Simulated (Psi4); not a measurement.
**C3H7Br (1-bromopropane): M06-2X/def2-SVP**

Aim: the energy change on altering one bond length of C3H7Br (1-bromopropane) at M06-2X/def2-SVP, from 2 runs. 

The results are computed with Psi4 1.11.

2 further runs of the same task are left out: 2 set aside as unsound or not needed.

## 1. The structure to begin with

C3H7Br has 11 atoms, charge 0, and is taken as a singlet. SMILES: `CCCBr`. Geometry: relaxed at PBE0-D4/def2-TZVP. This is one conformer, not always the lowest.

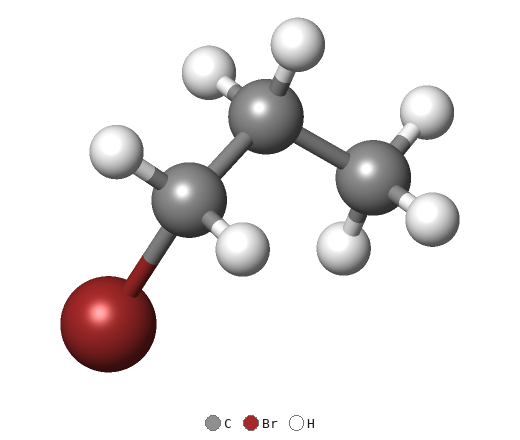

The structure, seen from a chosen angle (carbon grey, bromine red, hydrogen white).

## 2. Energy and gradient at M06-2X/def2-SVP

Contents of c3h7br.json:

```json
{
  "schema_name": "qcschema_input",
  "schema_version": 1,
  "molecule": {
    "schema_name": "qcschema_molecule",
    "schema_version": 2,
    "symbols": ["C", "C", "C", "Br", "H", "H", "H", "H", "H", "H", "H"],
    "geometry": [-1.04955389, 2.22288484, 0.32994618, -0.43973927, -0.48792729, 1.03613683, 1.41956226, -1.76387036, -0.71148189, 0.08050233, -2.20190888, -4.12262651, -1.92846551, 2.32228443, -1.53370172, -2.34855163, 3.06419091, 1.6939505, 0.66027031, 3.38242079, 0.28534864, -2.16940559, -1.61533789, 1.131568, 0.40175577, -0.54461907, 2.93096522, 3.14544913, -0.66575051, -0.9439182, 1.89841886, -3.66115539, -0.08069131],
    "molecular_charge": 0,
    "molecular_multiplicity": 1,
    "fix_symmetry": "c1"
  },
  "driver": "gradient",
  "model": {
    "method": "m06-2x",
    "basis": "def2-SVP"
  },
  "keywords": {
    "puream": true,
    "e_convergence": 1e-09,
    "d_convergence": 1e-08,
    "scf_type": "pk",
    "dft_radial_points": 99,
    "dft_spherical_points": 590,
    "scf_properties": ["LOWDIN_CHARGES", "QUADRUPOLE", "WIBERG_LOWDIN_INDICES"]
  }
}
```

On the command line:

```sh
$ psi4 --qcschema c3h7br.json -n 1 --memory 1600MB
```

stdout:

```text
[...]
  Running in c1 symmetry.
[...]
  Nuclear repulsion =  245.542620496683469
[...]
  Multiplicity = 1
[...]
  Nalpha       = 30
  Nbeta        = 30
[...]
    Number of basis functions: 109
[...]
   @RKS iter   1: -2691.86517546454070   -1.51555e+00   1.22296e-02 ADIIS/DIIS
[...]
   @RKS iter  11: -2692.26562498396606   -1.36424e-11   9.67160e-09 DIIS
[...]
    Orbital Energies [Eh]
    ---------------------
    Doubly Occupied:
       1A   -485.258432     2A    -63.291097     3A    -57.129279
       4A    -57.126923     5A    -57.126883     6A    -10.606147
       7A    -10.563266     8A    -10.545982     9A     -8.996780
      10A     -6.823713    11A     -6.813527    12A     -6.813341
      13A     -2.855899    14A     -2.852513    15A     -2.852354
      16A     -2.843430    17A     -2.843428    18A     -0.919241
      19A     -0.841465    20A     -0.755923    21A     -0.665265
      22A     -0.544540    23A     -0.534790    24A     -0.491351
      25A     -0.447325    26A     -0.427585    27A     -0.417063
      28A     -0.394571    29A     -0.328552    30A     -0.326233
[...]
  @RKS Final Energy: -2692.26562498396606
   => Energetics <=
    Nuclear Repulsion Energy =            245.5426204966834689
    One-Electron Energy =               -4229.5671853502371960
    Two-Electron Energy =                1343.8669923135757927
    DFT Exchange-Correlation Energy =     -52.1080524439876456
    Empirical Dispersion Energy =           0.0000000000000000
    VV10 Nonlocal Energy =                  0.0000000000000000
    Total Energy =                      -2692.2656249839656084
[...]
 Multipole Moments:
 ------------------------------------------------------------------------------------
     Multipole            Electronic (a.u.)      Nuclear  (a.u.)        Total (a.u.)
 ------------------------------------------------------------------------------------
 L = 1.  Multiply by 2.5417464519 to convert [e a0] to [Debye]
 Dipole X            :          0.6976342           -0.4860635            0.2115707
 Dipole Y            :         -9.4098853            9.5610538            0.1511684
 Dipole Z            :        -16.7881501           17.5720119            0.7838618
 Magnitude           :                                                    0.8258652
 L = 2.  Multiply by 1.3450342976 to convert [e a0^2] to [Debye ang]
 Quadrupole XX       :        -76.2991065           48.0568739          -28.2422326
 Quadrupole XY       :         46.5524329          -46.6445286           -0.0920957
[...]
  -Total Gradient:
     Atom            X                  Y                   Z
    ------   -----------------  -----------------  -----------------
       1       -0.000043598155     0.000955292255    -0.000529074595
       2       -0.000663251039    -0.001664180130    -0.000222158202
       3        0.002360993022     0.000378144893     0.002857434330
       4        0.000783027445    -0.000088561843     0.001516269845
       5        0.002107007487     0.000068017331     0.004543755513
       6        0.002846130917    -0.001870084871    -0.003013665200
       7       -0.004017360961    -0.002468686296     0.000084750362
       8        0.003791801246     0.002786780970    -0.000009421365
       9       -0.001534423597     0.000138195012    -0.003659750232
      10       -0.004302929726    -0.002633998658     0.000039691076
      11       -0.001405033836     0.004380421476    -0.001781505239
[...]
```

It took 42 s on 1 thread of Intel Xeon 6975P-C (Granite Rapids), shared host; peak memory 0.61 GiB.

## 3. The distorted shape at the same level

Contents of c3h7br.xyz:

```xyz
11
C3H7Br
C     -1.736112     1.986562     1.284390
C     -1.413412     0.552062     1.658090
C      0.751200    -0.933400    -0.376500
Br     0.042600    -1.165200    -2.181600
H     -2.201212     2.039162     0.298190
H     -2.423512     2.431762     2.006190
H     -0.831312     2.600162     1.260790
H     -2.328712    -0.044538     1.708590
H     -0.968112     0.522062     2.660790
H      1.664500    -0.352300    -0.499500
H      1.004600    -1.937400    -0.042700
```

Contents of job.py:

```python
import psi4

psi4.set_memory(1600000000)
psi4.set_num_threads(1)
psi4.set_output_file('psi4.out', False)

with open('c3h7br.xyz') as f:
    atoms = ''.join(f.readlines()[2:])
geom = psi4.geometry('0 1\n' + atoms + 'symmetry c1')

options = {'basis': 'def2-SVP', 'puream': True, 'e_convergence': 1e-09, 'd_convergence': 1e-08, 'scf_type': 'pk', 'dft_radial_points': 99, 'dft_spherical_points': 590}
psi4.set_options(options)

e, wfn = psi4.gradient("m06-2x", return_wfn=True)
print('gradient / Eh bohr^-1')
print(e.np.round(6))
print(f'energy = {wfn.energy():.10f} Eh')
```

On the command line:

```sh
$ python job.py
```

psi4.out (excerpt; [...] marks lines left out):

```text
[...]
  Running in c1 symmetry.
[...]
  Nuclear repulsion =  198.297705686487745
[...]
  Multiplicity = 1
[...]
  Nalpha       = 30
  Nbeta        = 30
[...]
    Number of basis functions: 109
[...]
   @RKS iter   1: -2691.59212739636814   -1.97000e+00   1.22907e-02 DIIS/ADIIS
[...]
   @RKS iter  13: -2692.04798603224390   -1.22782e-11   5.16268e-09 DIIS
[...]
  @RKS Final Energy: -2692.04798603224390
   => Energetics <=
    Nuclear Repulsion Energy =            198.2977056864877454
    One-Electron Energy =               -4134.7972090824450788
    Two-Electron Energy =                1296.4509476358823576
    DFT Exchange-Correlation Energy =     -51.9994302721688086
    Empirical Dispersion Energy =           0.0000000000000000
    VV10 Nonlocal Energy =                  0.0000000000000000
    Total Energy =                      -2692.0479860322438981
[...]
 Multipole Moments:
[...]
  -Total Gradient:
     Atom            X                  Y                   Z
    ------   -----------------  -----------------  -----------------
       1       -0.022450077772     0.019632873980     0.019889281384
       2        0.013295569538    -0.022053715195    -0.016055330287
       3        0.012318020814     0.000172158897     0.020032350639
       4       -0.001542277809    -0.005697051906    -0.020550968278
       5        0.003581258375    -0.001773743596     0.003885580026
       6        0.006068099013     0.000304183331    -0.008353066739
       7       -0.002031460199    -0.003536423643    -0.000951893064
       8       -0.004712997903     0.014487575639     0.015366908300
       9       -0.017114378804     0.008726731973     0.006916434530
      10        0.003099693501    -0.013505136322    -0.007548991198
      11        0.009414145037     0.003230310660    -0.012786067566
[...]
```

Standard output:

```text
gradient / Eh bohr^-1
[[-0.02245   0.019633  0.019889]
 [ 0.013296 -0.022054 -0.016055]
 [ 0.012318  0.000172  0.020032]
 [-0.001542 -0.005697 -0.020551]
 [ 0.003581 -0.001774  0.003886]
 [ 0.006068  0.000304 -0.008353]
 [-0.002031 -0.003536 -0.000952]
 [-0.004713  0.014488  0.015367]
 [-0.017114  0.008727  0.006916]
 [ 0.0031   -0.013505 -0.007549]
 [ 0.009414  0.00323  -0.012786]]
energy = -2692.0479860322 Eh
```

It took 39 s on 1 thread of Intel Xeon 6975P-C (Granite Rapids), shared host; peak memory 0.61 GiB.

## 4. Results

Level: M06-2X/def2-SVP.

| quantity | value |
| --- | --- |
| first shape: total energy | -2692.26562 Eh |
| first shape: dipole moment | 2.10 D |
| first shape: HOMO energy | -8.88 eV |
| first shape: LUMO energy | 1.42 eV |
| first shape: HOMO–LUMO gap | 10.29 eV |
| first shape: largest force on an atom | 0.259 eV/Å |
| distorted shape: total energy | -2692.04799 Eh |
| distorted shape: dipole moment | 2.51 D |
| distorted shape: HOMO energy | -6.65 eV |
| distorted shape: LUMO energy | -2.83 eV |
| distorted shape: HOMO–LUMO gap | 3.82 eV |
| distorted shape: largest force on an atom | 1.843 eV/Å |
| energy change with the C2–C3 bond stretched from 1.510 to 3.321 Å | 5.922 eV |

**Reading.** One bond (distorted shape) is far stretched, which a spin-restricted single reference describes badly; a broken-symmetry solution may lie lower. With the C2–C3 bond stretched from 1.510 to 3.321 Å the energy rises by 5.92 eV (137 kcal/mol). The first shape isn't relaxed at this level, so the change isn't measured from a minimum. A restricted reference can't describe the breaking bond well at this length. The largest force (first shape) is 0.26 eV/Å: the shape isn't a stationary point for this species at this level.
